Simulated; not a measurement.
# SnTe (puckered layers in the stacking of the orthorhombic crystal): band gap by G0W0 on PBE, part 2 of 3

Aim: the quasiparticle gap of SnTe (puckered layers in the stacking of the orthorhombic crystal), starting from PBE.

PBE, then G0W0 on it, plane waves, PAW. Known limits of the many-body steps: finite bands, screening cutoff and k mesh; no spin-orbit coupling in G0W0; screening cutoff under 40 eV in some runs.

So far. Step 2 (Relaxation): The program's warnings for this run: band table not solved further.

### 3. The PBE band structure

Levels along a band path and on the mesh show where this functional puts the band edges.

This step: DFT, PBE, plane waves, PAW; PAW set soft_1.

The cell differs from the one that the last finished run ended in (c 57.400 → 53.500 Å).

Contents of input.yaml:

```yaml
crystal:
  lattice:
    - [4.6516617179, 0.0, 0.0]
    - [0.0, 4.5012609726, 0.0]
    - [0.0, 0.0, 53.5]
  atoms:
    - { symbol: Sn, position: [0.0794485047, 0.25, 0.3586322393] }
    - { symbol: Sn, position: [0.5790509245, 0.75, 0.4145226432] }
    - { symbol: Te, position: [0.5205384557, 0.75, 0.359492056] }
    - { symbol: Te, position: [0.0186134616, 0.25, 0.4131505321] }
    - { symbol: Sn, position: [0.9240220555, 0.75, 0.5292745012] }
    - { symbol: Sn, position: [0.4240220555, 0.25, 0.4707254988] }
    - { symbol: Te, position: [0.488326598, 0.25, 0.525615315] }
    - { symbol: Te, position: [0.988326598, 0.75, 0.474384685] }
    - { symbol: Sn, position: [0.0790509245, 0.25, 0.5854773568] }
    - { symbol: Sn, position: [0.5794485047, 0.75, 0.6413677607] }
    - { symbol: Te, position: [0.5186134616, 0.75, 0.5868494679] }
    - { symbol: Te, position: [0.0205384557, 0.25, 0.640507944] }
  periodic: [true, true, false]
kpoints:
  mp_grid: { grid: [4, 4, 1] }
  band_path:
    path: [[0, 0, 0], [0.5, 0, 0], [0.5, 0.5, 0], [0, 0.5, 0], [0, 0, 0]]
    npoints: 10
hamiltonian:
  xc: pbe
  pseudopotentials: { kind: paw, paw: { folder: soft_1 } }
scf:
  occupations: { method: fermi_dirac, width: 0.02 }
  n_extra_bands: 8
output:
  eigenvalues: true
  forces: true
  stress: true
  write_density: true
  write_potential: true
  elf: true
  volumetric_format: npy
```

Run with:

```bash
$ dft run input.yaml --threads 3 --pin off --max-ram 92160MiB --backend cuda --events-out ev --progress --plain --runs-dir out --devices 1 --max-vram 13GiB
```

Numbers of over 12 decimals in the logs are rounded to 6 here.

The program printed:

```text
[...]
GPUs: using 1 of 1 available (devices: 1).
[...]
GPU FFT provider: cuFFT
GPU libraries: cuBLAS 13.8.2, cuFFT 12.4.0, cuSOLVER 12.3.4
Crystal: 12 atoms, lattice volume = 1120.201 Å³
Basis set: ecut = 420 eV, 21915 PW (Γ), exchange–correlation on 64×64×720 points (8 copies of the dense FFT grid, shifted against one another)
Bands: 98, of which v1, the nominal top of the filled ones, is band 90 counted from 1 (89 counted from 0)
Symmetry: 4 space group operations
[...]
k-points: 9 of 16 (time reversal used)
[...]
GPU buffer pool allocated for 368640 grid points (all kernels)
[...]
SCF iter  10: F=-78029.021935 eV  HF=-78029.021935 eV  |F-HF|=3.03e-8  |Δ(HF+E_count)|=   3.41e-9  Δρ=1.25e-6  dr2=5.40e-8  ethr=5.56e-11  ⟨swp⟩=26.1  Hψ=10782  notcnv=0
SCF 1 converged in 10 iterations: F = -78029.021935 eV  dr2 = 5.40e-8
[...]
NSCF: frozen V_eff on 41 k-points
SCF converged after 10 iterations
Free energy (F): -78029.021935 eV
[...]
Internal energy: -78029.021935 eV  (E = F + TS)
E sigma→0 (E₀):  -78029.021935 eV
Fermi energy:    -4.036643 eV
[...]
--- Forces (eV/Å), atoms counted from 1 ---
  atom   1  Sn    -0.01337477     0.00000000     0.02630028
  atom   2  Sn     0.00411569     0.00000000    -0.04511457
  atom   3  Te     0.00853631     0.00000000    -0.07350693
  atom   4  Te     0.00090932     0.00000000    -0.11297019
  atom   5  Sn    -0.00594612     0.00000000     0.00812423
  atom   6  Sn    -0.00594612     0.00000000    -0.00812423
  atom   7  Te     0.00575679     0.00000000    -0.01733004
  atom   8  Te     0.00575679     0.00000000     0.01733004
  atom   9  Sn     0.00411569     0.00000000     0.04511457
  atom  10  Sn    -0.01337477     0.00000000    -0.02630028
  atom  11  Te     0.00090932     0.00000000     0.11297019
  atom  12  Te     0.00853631     0.00000000     0.07350693
  max |Σ_I F_I| component: 5.53e-6 eV/Å
--- 2D stress c σ (N/m, compression-positive) ---
        1.356060       0.000000       0.000000
        0.000000       1.808478       0.000000
        0.000000       0.000000       0.000000
  P = ½ c Tr σ = 1.5823 N/m
--- Band table (eV; the first three rows and the last of 9) ---
  k-point 0: bands = [... 86 lower, -5.6627, -4.9905, -4.7490, -4.7124, -3.5609, -2.5998, -1.8042 (-1.8042°), -1.6973 (-1.6973°), ... 4 higher]
  k-point 1: bands = [... 86 lower, -5.0980, -5.0373, -4.8076, -4.7516, -3.3576, -2.9703, -2.5665, -2.4847, ... 4 higher]
  k-point 2: bands = [... 86 lower, -5.0235, -5.0235, -4.7687, -4.7687, -3.3337, -3.3337, -3.1301, -3.1301, ... 4 higher]
  k-point 8: bands = [... 86 lower, -5.7837, -5.7837, -5.6696, -5.6696, -1.9430, -1.9430, -1.8799, -1.8799, ... 4 higher]
  ° read free of the cell's end (the report's vacuum.weakly_bound_levels)
```

It took 20 s on 1 × NVIDIA H100 80GB HBM3 (shared by 6 runs) with 3 threads of AMD EPYC 7R13 (Zen 3), shared host; peak memory 1.6 GiB; 18 s of CPU time.

In the SCF lines HF is the Harris–Foulkes energy and dr2 the Hartree energy of the density residual, in eV; the loop may stop once dr2 is under the threshold and the program's other checks hold. Hψ counts applications of the Hamiltonian.

Numbers from this step:

```
filled bands                    : 90
gap                             : 0.4832 eV
valence top at                  : k = (0.400, 0.000, 0.000)
conduction bottom at            : k = (0.150, 0.000, 0.000)
least direct gap                : 0.5250 eV
cell height                     : 53.5 Å
thickness between outer atoms   : 15.13 Å
ionisation potential (top face) : 4.101 eV
electron affinity (top face)    : 3.618 eV
```

Over mesh and path the gap is 0.483 eV, from k = (0.400, 0.000, 0.000) to k = (0.150, 0.000, 0.000). The least direct gap found is 0.525 eV, at k = (0.400, 0.000, 0.000). On the 4×4×1 mesh alone the same run gives 0.957 eV, so that mesh misses an edge of PBE: 0.957 − 0.483 = +0.474 eV.

The electronic bands at the labelled points (eV, zero at the top of the highest nominally filled band):

| point | band 87 | band 88 | band 89 | band 90 | band 91 | band 92 | band 93 | band 94 |
| --- | --- | --- | --- | --- | --- | --- | --- | --- |
| Γ | -1.56 | -0.89 | -0.65 | -0.61 | 0.54 | 1.50 | 2.30 | 2.40 |
| X | -0.53 | -0.53 | -0.42 | -0.42 | 0.73 | 0.73 | 0.77 | 0.77 |
| S | -1.68 | -1.68 | -1.57 | -1.57 | 2.16 | 2.16 | 2.22 | 2.22 |
| Y | -0.92 | -0.92 | -0.67 | -0.67 | 0.77 | 0.77 | 0.97 | 0.97 |
| Γ | -1.56 | -0.89 | -0.65 | -0.61 | 0.54 | 1.50 | 2.30 | 2.40 |

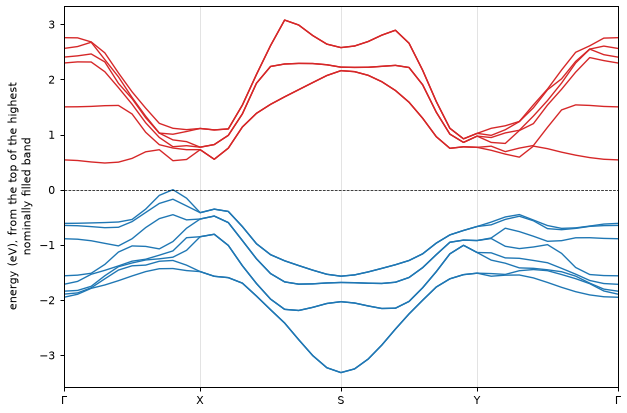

Electronic bands along the path; lines of filled and empty bands in two colours.

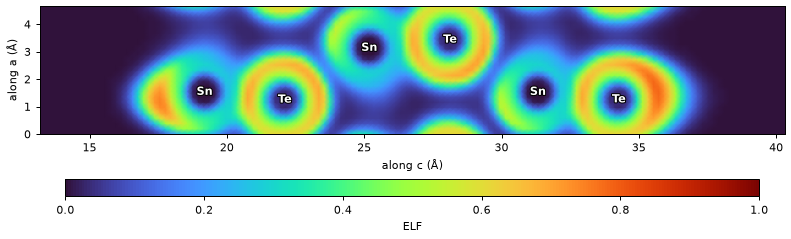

ELF in the ca plane at fractional y = 0.250, with atoms of Sn and Te within 0.2 Å of it. It is the smooth field of the valence electrons, not physical close to the nuclei. The map starts off the cell's origin, so that atoms lie inside it. The far vacuum is left out of the map.

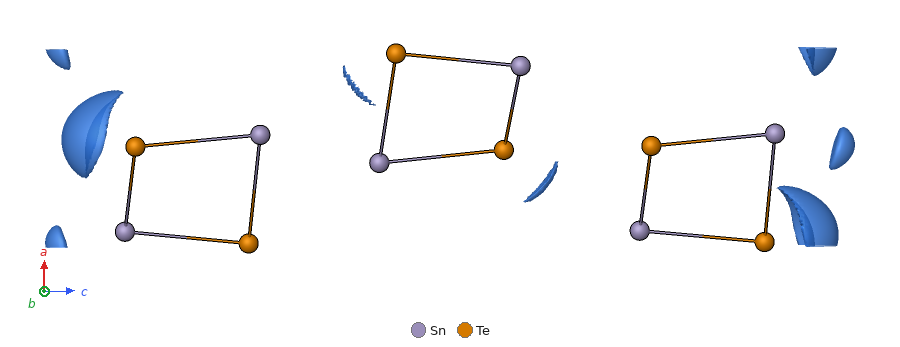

Surface of ELF = 0.7.

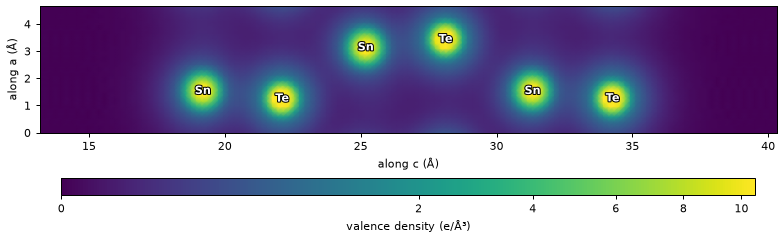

Valence density in the ca plane at fractional y = 0.250, with atoms of Sn and Te within 0.2 Å of it. It is the smooth field of the valence electrons, not physical close to the nuclei. The map starts off the cell's origin, so that atoms lie inside it. The colour scale is stretched toward low values. The far vacuum is left out of the map.

### 4. One-shot GW

G0W0 replaces the xc potential by a self-energy built once from the orbitals of the start. Levels are corrected in the window of bands that the input names, at points of the mesh.

This step: G0W0 on PBE, plane waves, PAW; PAW set soft_1.

Edit input.yaml of step 3 so:

```diff
@@ -21,5 +21,2 @@
   mp_grid: { grid: [4, 4, 1] }
-  band_path:
-    path: [[0, 0, 0], [0.5, 0, 0], [0.5, 0.5, 0], [0, 0.5, 0], [0, 0, 0]]
-    npoints: 10
 hamiltonian:
@@ -28,11 +25,9 @@
 scf:
-  occupations: { method: fermi_dirac, width: 0.02 }
-  n_extra_bands: 8
-output:
-  eigenvalues: true
-  forces: true
-  stress: true
-  write_density: true
-  write_potential: true
-  elf: true
-  volumetric_format: npy
+  occupations: { method: fixed }
+  convergence: { dr2_threshold: 1.0e-10 }
+gw:
+  n_empty_bands: 1489
+  ecut_chi: 70.0
+  qp_bands: [v4, c4]
+  qp_kpoints: band_edges
+  screening: { model: contour_deformation }
```

The program printed:

```text
GPUs: using 1 of 1 available (devices: 1).
[...]
GPU FFT provider: cuFFT
GPU libraries: cuBLAS 13.8.2, cuFFT 12.4.0, cuSOLVER 12.3.4
Crystal: 12 atoms, lattice volume = 1120.201 Å³
Basis set: ecut = 420 eV, 21915 PW (Γ)
Bands: 108, of which v1, the nominal top of the filled ones, is band 90 counted from 1 (89 counted from 0)
Symmetry: 4 space group operations
[...]
k-points: 9 of 16 (time reversal used)
[...]
GPU buffer pool allocated for 368640 grid points (all kernels)
[...]
SCF iter  14: F=-78029.021945 eV  HF=-78029.021945 eV  |F-HF|=2.33e-10  |Δ(HF+E_count)|=  3.49e-10  Δρ=2.22e-8  dr2=5.53e-11  ethr=1.00e-12  ⟨swp⟩=23.8  Hψ=6546  notcnv=0
SCF 1 converged in 14 iterations: F = -78029.021945 eV  dr2 = 5.53e-11
[...]
the band table was solved once the SCF had ended and its energy, with any forces and stress, was formed, with the checks that follow a solve (5055 applications of the Hamiltonian). They found nothing against the state; the energy, forces and stress were not computed again (output.eigenvalues in the input reference)
WARN: concurrent solve slots capped 3 → 1 for the device: at 3 slots the entry is reckoned to put 35.6 GiB on a device that reports 58.5 GiB free (of which the cap on the GPU budget leaves the run 13.0 GiB); at 1, which needs least of the counts the run can take, it is still reckoned to put 15.1 GiB there, and the run may then fail, out of device memory, but for a DFPT wavevector's pass or, where it is not made for t [...]
[...]
G₀W₀ screening: q 1/9
[... further progress lines ...]
SCF converged after 14 iterations
Free energy (F): -78029.021945 eV
[...]
Internal energy: -78029.021945 eV  (E = F + TS)
E sigma→0 (E₀):  -78029.021945 eV
Fermi energy:    -4.518111 eV
[...]
--- Band table (eV; the first three rows and the last of 9) ---
  k-point 0: bands = [... 86 lower, -5.6626, -4.9903, -4.7489, -4.7123, -3.5608, -2.5996, -1.8041 (-1.8041°), -1.6972 (-1.6972°), ... 14 higher]
  k-point 1: bands = [... 86 lower, -5.0979, -5.0372, -4.8075, -4.7515, -3.3575, -2.9702, -2.5664, -2.4845, ... 14 higher]
  k-point 2: bands = [... 86 lower, -5.0234, -5.0234, -4.7686, -4.7686, -3.3336, -3.3336, -3.1300, -3.1300, ... 14 higher]
  k-point 8: bands = [... 86 lower, -5.7836, -5.7836, -5.6695, -5.6695, -1.9428, -1.9428, -1.8797, -1.8797, ... 14 higher]
  ° read free of the cell's end (the report's vacuum.weakly_bound_levels)
  °? not known for the slab's own: over its row's bound_up_to_ev there, or no deeper under its free states than its continued_xc_part_ev in size
--- G₀W₀: contour deformation, 7 samples at zero and on the imaginary axis and 1 off it, 16 q-points, 1489 empty bands' worth ---
  eigenvalues of the whole cell's RPA ε∞ on this k-mesh (on a slab, of 1 + 4πα/V) = 1.3200, 8.9398, 9.0432; static W/v taken at q = 0 is 0.216810
  bands read: the sum over 1579 bands ends inside a degenerate multiplet in 5 slots, whose members it reads at an even weight; the widest, k=2: bands 1579 to 1580 (counted from 1) at 1/2 each
  gw.qp_kpoints: band_edges: 6 of 9 stored k-points solved, in 1 pass; an edge of the gap read off the rows below is read off those points alone
    valence top: of the k-points left out ik 7 came nearest to being solved in a further pass, in band 90 (counted from 1, as in the quasiparticle table): it holds the edge there only if its correction is more favourable than any solved in that band by at least 0.761 eV; those differ by 0.106 eV
    conduction bottom: of the k-points left out ik 7 came nearest to being solved in a further pass, in band 91 (counted from 1, as in the quasiparticle table): it holds the edge there only if its correction is more favourable than any solved in that band by at least 1.007 eV; those differ by 0.108 eV
    ik  band        ε_KS         Σx   Σc(E_QP)       V_xc       Z   E_QP_lin       E_QP  E_QP is
     0    87     -5.6626   -15.2140     1.5642   -13.3665  0.7095    -5.9491    -5.9458  root
     0    88     -4.9903   -14.5496     1.0855   -13.2176  0.7169    -5.2391    -5.2369  root
     0    89     -4.7489   -15.0797     1.1276   -13.7223  0.7181    -4.9805    -4.9787  root
     0    90     -4.7123   -14.9485     1.1028   -13.5932  0.7240    -4.9668    -4.9647  root
     0    91     -3.5608    -8.1092    -2.9013   -10.9224  0.7389    -3.6487    -3.6490  root
     0    92     -2.5996    -7.1789    -3.3374   -10.5511  0.7272    -2.5653    -2.5648  root
     0    93     -1.8041    -6.6517    -3.7192   -10.3657  0.7363    -1.8093    -1.8093  root
     0    94     -1.6972    -6.6936    -3.7415   -10.4224  0.7394    -1.7099    -1.7099  root
     1    87     -5.0979   -14.6380     1.1363   -13.2165  0.7147    -5.3862    -5.3830  root
     1    88     -5.0372   -14.3036     0.7314   -13.3706  0.7169    -5.2402    -5.2388  root
     1    89     -4.8075   -14.8743     0.8844   -13.7640  0.7247    -5.0349    -5.0333  root
     1    90     -4.7515   -14.8386     0.8535   -13.7848  0.7247    -4.9530    -4.9517  root
     1    91     -3.3575    -7.9199    -3.0638   -10.9266  0.7390    -3.4146    -3.4147  root
     1    92     -2.9702    -8.4663    -3.1839   -11.7104  0.7389    -2.9098    -2.9099  root
     1    93     -2.5664    -8.3673    -3.3991   -11.8760  0.7292    -2.4564    -2.4568  root
     1    94     -2.4845    -8.4445    -3.4701   -12.0384  0.7269    -2.3605    -2.3607  root
     2    87     -5.0234   -13.7469     0.6082   -12.8915  0.7253    -5.2726    -5.2706  root
     2    88     -5.0234   -13.7469     0.6082   -12.8915  0.7253    -5.2726    -5.2706  root
     2    89     -4.7686   -13.8752     0.5650   -13.0817  0.7205    -4.9988    -4.9970  root
     2    90     -4.7686   -13.8752     0.5650   -13.0817  0.7205    -4.9988    -4.9970  root
     2    91     -3.3336    -8.5100    -3.0230   -11.5528  0.7382    -3.3138    -3.3138  root
     2    92     -3.3336    -8.5100    -3.0230   -11.5528  0.7382    -3.3138    -3.3138  root
     2    93     -3.1300    -8.6949    -3.1685   -11.9429  0.7368    -3.0503    -3.0506  root
     2    94     -3.1300    -8.6949    -3.1685   -11.9429  0.7368    -3.0503    -3.0506  root
     3    87     -5.1211   -14.6664     1.1013   -13.2942  0.7162    -5.3947    -5.3919  root
     3    88     -4.9912   -14.4995     0.7661   -13.5201  0.7172    -5.2061    -5.2044  root
     3    89     -4.6803   -14.6359     0.7061   -13.7353  0.7269    -4.8759    -4.8748  root
     3    90     -4.6414   -14.8999     0.8397   -13.8703  0.7238    -4.8324    -4.8313  root
     3    91     -3.5339    -7.8624    -3.0191   -10.8202  0.7409    -3.5951    -3.5952  root
     3    92     -2.7285    -8.7173    -3.2379   -12.0312  0.7345    -2.6523    -2.6524  root
     3    93     -2.5511    -8.3367    -3.4405   -11.8748  0.7290    -2.4531    -2.4535  root
     3    94     -2.4504    -8.1520    -3.3496   -11.5826  0.7294    -2.3691    -2.3693  root
     4    87     -5.3920   -15.1318     1.4155   -13.4437  0.7140    -5.6674    -5.6645  root
     4    88     -4.8542   -14.4042     0.8333   -13.3219  0.7221    -5.1053    -5.1032  root
     4    89     -4.6432   -14.7169     0.8148   -13.6672  0.7206    -4.8799    -4.8781  root
     4    90     -4.6119   -14.8501     0.8114   -13.8077  0.7246    -4.8445    -4.8428  root
     4    91     -3.4408    -8.3584    -3.1141   -11.4872  0.7414    -3.4260    -3.4261  root
     4    92     -3.0818    -8.5124    -3.2115   -11.7992  0.7355    -3.0064    -3.0067  root
     4    93     -2.9470    -8.5293    -3.3059   -11.9493  0.7301    -2.8324    -2.8329  root
     4    94     -2.5125    -8.1395    -3.4912   -11.7315  0.7236    -2.4114    -2.4117  root
     6    87     -4.6330   -13.4867     0.2607   -13.0380  0.7260    -4.8221    -4.8210  root
     6    88     -4.6330   -13.4867     0.2607   -13.0380  0.7260    -4.8221    -4.8210  root
     6    89     -4.5181   -13.3379     0.1706   -13.0203  0.7323    -4.6657    -4.6651  root
     6    90     -4.5181   -13.3379     0.1706   -13.0203  0.7323    -4.6657    -4.6651  root
     6    91     -3.3756    -9.3185    -2.7090   -12.0003  0.7377    -3.4029    -3.4029  root
     6    92     -3.3756    -9.3185    -2.7090   -12.0003  0.7377    -3.4029    -3.4029  root
     6    93     -3.3306    -8.5094    -3.0614   -11.6236  0.7368    -3.2777    -3.2778  root
     6    94     -3.3306    -8.5094    -3.0614   -11.6236  0.7368    -3.2777    -3.2778  root
```

It took 20 min on 1 × NVIDIA H100 80GB HBM3 (shared by 6 runs) with 3 threads; peak memory 9.9 GiB.

This step gave:

```
bands summed                                    : 1579
plane waves in the screening matrix             : 1445
q-points in the mesh                            : 16
G0W0 gap over the corrected points              : 1.016 eV
k of the valence top                            : -0.5, 0, 0
k of the conduction bottom                      : 0, 0, 0
starting gap on the mesh                        : 0.9573 eV
Z at the valence top                            : 0.7323
Z at the conduction bottom                      : 0.7389
least direct G0W0 gap over the corrected points : 1.236 eV
```

Over 6 of 9 irreducible mesh points the G0W0 gap is 1.016 eV, from k = (-0.500, 0.000, 0.000) to k = Γ. The PBE gap of this run on the mesh is 0.957 eV. The two states that bound the G0W0 gap lie that far apart at the start, so the correction of the gap is 1.016 − 0.957 = +0.059 eV. The program's warnings for this run: dense eigh gpu declined.

Labels follow the order of the start: v1 is the top filled band, c1 the lowest empty one; levels that stay degenerate share a row, the window can cut a multiplet, doubted levels are not marked in this list, bands outside the window were not corrected, and the list may be a part of the corrected levels. Levels before and after the correction, in eV, zero at the valence-band top of each column:

```
           conduction bottom  valence top
Kohn-Sham               0.96         0.00
     G0W0               1.02         0.00
```

```
                      level  occupation  energy (eV)
Kohn-Sham              Γ v3           2       -0.472
Kohn-Sham              Γ v2           2       -0.231
Kohn-Sham              Γ v1           2       -0.194
Kohn-Sham              Γ c1           0        0.957
Kohn-Sham              Γ c2           0        1.919
Kohn-Sham              Γ c3           0        2.714
Kohn-Sham     (-0.5 0 0) v3           2       -0.115
Kohn-Sham  (-0.5 0 0) v2-v1           2        0.000
Kohn-Sham  (-0.5 0 0) c1-c2           0        1.143
Kohn-Sham     (-0.5 0 0) c3           0        1.187
     G0W0              Γ v3           2       -0.572
     G0W0              Γ v2           2       -0.314
     G0W0              Γ v1           2       -0.300
     G0W0              Γ c1           0        1.016
     G0W0              Γ c2           0        2.100
     G0W0              Γ c3           0        2.856
     G0W0     (-0.5 0 0) v3           2       -0.156
     G0W0  (-0.5 0 0) v2-v1           2        0.000
     G0W0  (-0.5 0 0) c1-c2           0        1.262
     G0W0     (-0.5 0 0) c3           0        1.387
```

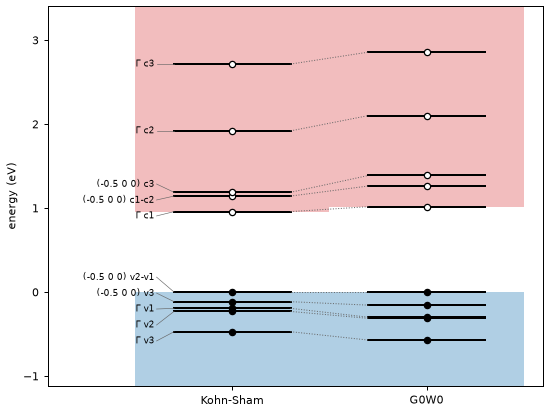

Levels before and after the correction. Shaded: valence and conduction bands. Filled marks are occupied levels, open marks empty ones.

The parts of the quasiparticle energy for the two states that bound the G0W0 gap, in eV on the run's own scale (QP = start + Σx + Σc − Vxc, with Σc at the quasiparticle energy):

```
             edge                       k  band   start       Σx      Σc      Vxc      Z      QP
      valence top  (-0.500, 0.000, 0.000)    89  −4.518  −13.338   0.171  −13.020  0.732  −4.665
conduction bottom                       Γ    91  −3.561   −8.109  −2.901  −10.922  0.739  −3.649
```

(Part 2 of 3 ends here.)

[Paths, hosts, dates, memory and timing lines, banners, echoed tables and standing remarks are left out of the program output.]

[Logs are printed without paths, hosts, clocks, repeated set-up lines and the standing remarks that a program may print on its own settings, such as how far it seeks lower states.]

[Runs of the session that timed out or met a known fault of the program may be left out.]

[Cells called generated may have been cut or substituted from an entry of the Crystallography Open Database or the Materials Project.]

[Hosts, paths, dates, database ids (printed as entryN), source tags and the programs' standing remarks are cut or masked in the printed files.]
